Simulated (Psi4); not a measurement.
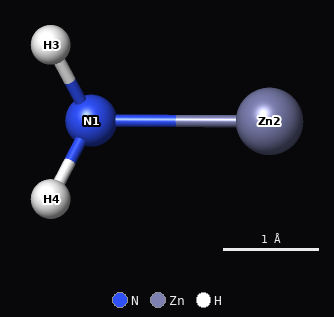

**Figure 1.** The input geometry (ball-and-stick view, seen on its broad side; atoms are numbered from 1 in the order of the input). Sticks mark near contacts. Bond lengths as drawn: H–N 1.02 Å and N–Zn 1.89 Å.

## Run report: ZnNH$_{2}$, single-point calculation

ZnNH$_{2}$, multiplicity 2, computed with MP2/aug-cc-pVDZ, UHF (Psi4 1.11).

The geometry comes from this level: PBE0-D4/def2-TZVP.

What the program printed:
```
=> Loading Basis Set <=

    Name: AUG-CC-PVDZ
    Role: ORBITAL
    Keyword: BASIS

         ---------------------------------------------------------
                                   SCF
                              UHF Reference
                        1 Threads,   1525 MiB Core
         ---------------------------------------------------------

  ==> Geometry <==

    Molecular point group: c1
    Full point group: C1

    Geometry (in Angstrom), charge = 0, multiplicity = 2:

       Center              X                  Y                   Z               Mass
    ------------   -----------------  -----------------  -----------------  -----------------
         N           -1.400525626414     0.293024902875    -0.464313783109    14.003074004430
         ZN           0.359674373586    -0.065875097125     0.131786216891    63.929142010000
         H           -1.957025626414    -0.557275097125    -0.497513783109     1.007825032230
         H           -1.398725626414     0.664524902875    -1.410713783109     1.007825032230

  Running in c1 symmetry.

  Rotational constants: A =      9.74822  B =      0.34501  C =      0.33857 [cm^-1]
  Rotational constants: A = 292244.14976  B =  10343.17019  C =  10150.02707 [MHz]
  Nuclear repulsion =   79.281913221889880

  Charge       = 0
  Multiplicity = 2
  Electrons    = 39
  Nalpha       = 20
  Nbeta        = 19

  ==> Algorithm <==

  SCF Algorithm Type is DF.
  DIIS enabled.
  MOM disabled.
  Fractional occupation disabled.
  Guess Type is SAD.
  Energy threshold   = 1.00e-08
  Density threshold  = 1.00e-08
  Integral threshold = 1.00e-12

  ==> Primary Basis <==

  Basis Set: AUG-CC-PVDZ
    Blend: AUG-CC-PVDZ
    Number of shells: 38
    Number of basis functions: 100
    Number of Cartesian functions: 112
    Spherical Harmonics?: true
    Max angular momentum: 3

   => Loading Basis Set <=

    Name: DEF2-UNIVERSAL-JKFIT
    Role: JKFIT
    Keyword: DF_BASIS_SCF

  ==> Integral Setup <==

  DFHelper Memory: AOs need 0.032 GiB; user supplied 1.118 GiB.
  SCF_SUBTYPE=INCORE selected. In-core MEM_DF algorithm will be used.
  Using in-core AOs.

  ==> MemDFJK: Density-Fitted J/K Matrices <==

    J tasked:                   Yes
    K tasked:                   Yes
    wK tasked:                   No
    Memory [MiB]:              1144
    Algorithm:                 Core
    Schwarz Cutoff:           1E-12
    Mask sparsity (%):       0.0000
    Fitting Condition:        1E-10

   => Auxiliary Basis Set <=

  Basis Set: DEF2-UNIVERSAL-JKFIT
    Blend: DEF2-UNIVERSAL-JKFIT
    Number of shells: 95
    Number of basis functions: 377
    Number of Cartesian functions: 510
    Spherical Harmonics?: true
    Max angular momentum: 6

  Minimum eigenvalue in the overlap matrix is 7.8492852481E-04.
  Reciprocal condition number of the overlap matrix is 1.0180471473E-04.
    Using symmetric orthogonalization.

  ==> Pre-Iterations <==

  SCF Guess: Superposition of Atomic Densities via on-the-fly atomic UHF (no occupation information).

   -------------------------
    Irrep   Nso     Nmo
   -------------------------
     A        100     100
   -------------------------
    Total     100     100
   -------------------------

  ==> Iterations <==

                           Total Energy        Delta E     RMS |[F,P]|

   @DF-UHF iter SAD: -1829.05378174448856   -1.82905e+03   0.00000e+00
   @DF-UHF iter   1: -1831.53217762524537   -2.47840e+00   3.38935e-02 DIIS/ADIIS
   @DF-UHF iter   2: -1783.72669287723261    4.78055e+01   7.27204e-02 DIIS/ADIIS
   @DF-UHF iter   3: -1833.29504859648523   -4.95684e+01   9.30841e-03 DIIS/ADIIS
   @DF-UHF iter   4: -1833.42980259174055   -1.34754e-01   1.74015e-03 DIIS/ADIIS
   @DF-UHF iter   5: -1833.43964990802374   -9.84732e-03   4.57349e-04 DIIS/ADIIS
   @DF-UHF iter   6: -1833.44126724246621   -1.61733e-03   2.05560e-04 DIIS/ADIIS
   @DF-UHF iter   7: -1833.44175741853746   -4.90176e-04   9.00745e-05 DIIS
   @DF-UHF iter   8: -1833.44202911184357   -2.71693e-04   6.33765e-05 DIIS
   @DF-UHF iter   9: -1833.44220581477339   -1.76703e-04   3.46443e-05 DIIS
   @DF-UHF iter  10: -1833.44226349997848   -5.76852e-05   1.97468e-05 DIIS
   @DF-UHF iter  11: -1833.44227730011789   -1.38001e-05   6.55403e-06 DIIS
   @DF-UHF iter  12: -1833.44227834579033   -1.04567e-06   2.77623e-06 DIIS
   @DF-UHF iter  13: -1833.44227856843554   -2.22645e-07   8.84614e-07 DIIS
   @DF-UHF iter  14: -1833.44227858503336   -1.65978e-08   2.68374e-07 DIIS
   @DF-UHF iter  15: -1833.44227858636123   -1.32786e-09   1.12606e-07 DIIS
   @DF-UHF iter  16: -1833.44227858662953   -2.68301e-10   4.62318e-08 DIIS
   @DF-UHF iter  17: -1833.44227858669160   -6.20730e-11   1.77616e-08 DIIS
   @DF-UHF iter  18: -1833.44227858670479   -1.31877e-11   5.75823e-09 DIIS
  Energy and wave function converged.

  ==> Post-Iterations <==

   @Spin Contamination Metric:   9.906008567E-03
   @S^2 Expected:                7.500000000E-01
   @S^2 Observed:                7.599060086E-01
   @S   Expected:                5.000000000E-01
   @S   Observed:                5.000000000E-01

    Orbital Energies [Eh]
    ---------------------

    Alpha Occupied:

       1A   -353.323568     2A    -44.380770     3A    -38.945292
       4A    -38.944954     5A    -38.942649     6A    -15.521765
       7A     -5.659975     8A     -3.864378     9A     -3.863495
      10A     -3.860177    11A     -1.088365    12A     -0.809543
      13A     -0.809465    14A     -0.805787    15A     -0.805688
      16A     -0.802787    17A     -0.596766    18A     -0.500719
      19A     -0.388634    20A     -0.291408

    Alpha Virtual:

      21A      0.022734    22A      0.024951    23A      0.032961
      24A      0.036941    25A      0.079478    26A      0.079950
      27A      0.080466    28A      0.085873    29A      0.117485
      30A      0.189273    31A      0.210735    32A      0.213796
      33A      0.230369    34A      0.253374    35A      0.257380
      36A      0.284923    37A      0.302350    38A      0.313862
      39A      0.321777    40A      0.327555    41A      0.328818
      42A      0.365231    43A      0.379944    44A      0.506223
      45A      0.518037    46A      0.542851    47A      0.552379
      48A      0.601070    49A      0.667693    50A      0.677987
      51A      0.722552    52A      0.794507    53A      0.871728
      54A      0.872519    55A      0.944556    56A      0.962346
      57A      0.974179    58A      1.105693    59A      1.168547
      60A      1.170591    61A      1.253009    62A      1.278783
      63A      1.404051    64A      1.485453    65A      1.524570
      66A      1.531722    67A      1.813474    68A      1.860898
      69A      1.891769    70A      1.894674    71A      1.917457
      72A      1.966772    73A      2.036277    74A      2.051711
      75A      2.150540    76A      2.162910    77A      2.231076
      78A      2.368410    79A      2.414101    80A      2.434471
      81A      2.469091    82A      2.507702    83A      2.730301
      84A      2.858561    85A      2.937903    86A      3.104211
      87A      3.354976    88A      3.587288    89A      4.321563
      90A      4.327246    91A      4.427226    92A      4.455860
      93A      4.540628    94A      7.090927    95A      7.091304
      96A      7.143301    97A      7.151044    98A      7.287387
      99A      7.337196   100A      7.523059

    Beta Occupied:

       1A   -353.321914     2A    -44.380138     3A    -38.946172
       4A    -38.945890     5A    -38.941870     6A    -15.514591
       7A     -5.656003     8A     -3.863689     9A     -3.863032
      10A     -3.859177    11A     -1.068128    12A     -0.809066
      13A     -0.809044    14A     -0.806512    15A     -0.806463
      16A     -0.797705    17A     -0.592236    18A     -0.470856
      19A     -0.361248

    Beta Virtual:

      20A      0.005207    21A      0.030319    22A      0.031568
      23A      0.037582    24A      0.059999    25A      0.080077
      26A      0.081449    27A      0.105966    28A      0.113659
      29A      0.133589    30A      0.193720    31A      0.216732
      32A      0.233102    33A      0.242461    34A      0.259805
      35A      0.265280    36A      0.296150    37A      0.309203
      38A      0.336871    39A      0.341738    40A      0.350894
      41A      0.368276    42A      0.370236    43A      0.385297
      44A      0.510556    45A      0.522186    46A      0.548150
      47A      0.553064    48A      0.619198    49A      0.670678
      50A      0.682323    51A      0.724968    52A      0.799507
      53A      0.877412    54A      0.879207    55A      0.953253
      56A      0.975467    57A      0.987009    58A      1.124048
      59A      1.189105    60A      1.199497    61A      1.258255
      62A      1.283311    63A      1.415341    64A      1.514922
      65A      1.536300    66A      1.542698    67A      1.819312
      68A      1.870673    69A      1.903317    70A      1.906346
      71A      1.926515    72A      1.973236    73A      2.053879
      74A      2.060254    75A      2.153258    76A      2.171978
      77A      2.235940    78A      2.373328    79A      2.417897
      80A      2.436767    81A      2.473566    82A      2.517771
      83A      2.739280    84A      2.869447    85A      2.943972
      86A      3.113003    87A      3.362838    88A      3.590875
      89A      4.324362    90A      4.330050    91A      4.430825
      92A      4.459884    93A      4.546986    94A      7.091427
      95A      7.091805    96A      7.143325    97A      7.151044
      98A      7.287887    99A      7.337758   100A      7.523827

    Final Occupation by Irrep:
              A
    DOCC [    19 ]
    SOCC [     1 ]
    NA   [    20 ]
    NB   [    19 ]

  @DF-UHF Final Energy: -1833.44227858670479

   => Energetics <=

    Nuclear Repulsion Energy =             79.2819132218898801
    One-Electron Energy =               -2717.4284615490741999
    Two-Electron Energy =                 804.7042697404798446
    Total Energy =                      -1833.4422785867045604

  UHF NO Occupations:
  HONO-2 :   18  A 1.9996272
  HONO-1 :   19  A 1.9960605
  HONO-0 :   20  A 1.0000000
  LUNO+0 :   21  A 0.0039395
  LUNO+1 :   22  A 0.0003728
  LUNO+2 :   23  A 0.0003133
  LUNO+3 :   24  A 0.0001462

Computation Completed

Properties will be evaluated at   0.000000,   0.000000,   0.000000 [a0]

Properties computed using the SCF density matrix

 Multipole Moments:

 ------------------------------------------------------------------------------------
     Multipole            Electronic (a.u.)      Nuclear  (a.u.)        Total (a.u.)
 ------------------------------------------------------------------------------------

 L = 1.  Multiply by 2.5417464519 to convert [e a0] to [Debye]
 Dipole X            :          4.9119819           -4.4771381            0.4348438
 Dipole Y            :         -0.6961640            0.3442537           -0.3519103
 Dipole Z            :          2.0718751           -2.2768130           -0.2049378
 Magnitude           :                                                    0.5957596

 ------------------------------------------------------------------------------------

	total time  =         16 seconds =       0.27 minutes

  //>>>>>>>>>>>>>>>>>>>>>>>>>>>>>>>>>>>//
  //               DFMP2               //
  //<<<<<<<<<<<<<<<<<<<<<<<<<<<<<<<<<<<//

   => Loading Basis Set <=

    Name: (AUG-CC-PVDZ AUX)
    Role: RIFIT
    Keyword: DF_BASIS_MP2

	 --------------------------------------------------------
	                          DF-MP2
	      2nd-Order Density-Fitted Moller-Plesset Theory
	              UMP2 Wavefunction,   1 Threads

	 --------------------------------------------------------

	 --------------------------------------------------------
	                 NBF =   100, NAUX =   434
	 --------------------------------------------------------
	   CLASS    FOCC     OCC    AOCC    AVIR     VIR    FVIR
	   ALPHA       6      20      14      80      80       0
	    BETA       6      19      13      81      81       0
	 --------------------------------------------------------

	-----------------------------------------------------------
	 ==================> DF-MP2 Energies <====================
	-----------------------------------------------------------
	 Reference Energy          =   -1833.4422785867047878 [Eh]
	 Singles Energy            =      -0.0000000000000000 [Eh]
	 Same-Spin Energy          =      -0.2841567833184004 [Eh]
	 Opposite-Spin Energy      =      -0.5614076867223977 [Eh]
	 Correlation Energy        =      -0.8455644700407982 [Eh]
	 Total Energy              =   -1834.2878430567454870 [Eh]
	-----------------------------------------------------------
	 ================> DF-SCS-MP2 Energies <==================
	-----------------------------------------------------------
	 SCS Same-Spin Scale       =       0.3333333333333333 [-]
	 SCS Opposite-Spin Scale   =       1.2000000000000000 [-]
	 SCS Same-Spin Energy      =      -0.0947189277728001 [Eh]
	 SCS Opposite-Spin Energy  =      -0.6736892240668773 [Eh]
	 SCS Correlation Energy    =      -0.7684081518396774 [Eh]
	 SCS Total Energy          =   -1834.2106867385443820 [Eh]
	-----------------------------------------------------------

	total time  =          2 seconds =       0.03 minutes
```

Standard output:
```
total energy -1834.28784306 hartree = -49913.51453 eV
```

This output came from the following input.

The input (calc.py):
```python
import psi4

psi4.set_memory('1600 MB')
psi4.set_num_threads(1)
psi4.core.set_output_file('h2nzn.out', False)

molecule = psi4.geometry("""
0 2
N     -0.287500     0.194300     0.090800
Zn     1.472700    -0.164600     0.686900
H     -0.844000    -0.656000     0.057600
H     -0.285700     0.565800    -0.855600
symmetry c1
""")

psi4.set_options({
    'basis': 'aug-cc-pVDZ',
    'reference': 'uhf',
    'puream': True,
    'scf_type': 'df',
    'num_frozen_docc': 6,
    'df_basis_scf': 'def2-universal-jkfit',
    'maxiter': 150,
})

result, w = psi4.energy("mp2", return_wfn=True)
print(f'total energy {result:.8f} hartree = {result * 27.211386:.5f} eV')
```

Command:
```bash
python calc.py
```

Results in brief:

| quantity | value |
| --- | --- |
| outcome | converged |
| total energy | −1834.287843 hartree |
| SCF energy | −1833.442279 hartree |
| MP2 energy | −1834.287843 hartree |
| correlation energy | −0.845564 hartree |
| basis functions | 100 |
| ⟨S²⟩ | 0.760 |
| hardware | 1 thread of AMD EPYC 7571, 16 GiB of memory available, shared host |
| wall time | 20 s |
| peak memory | 0.72 GiB |
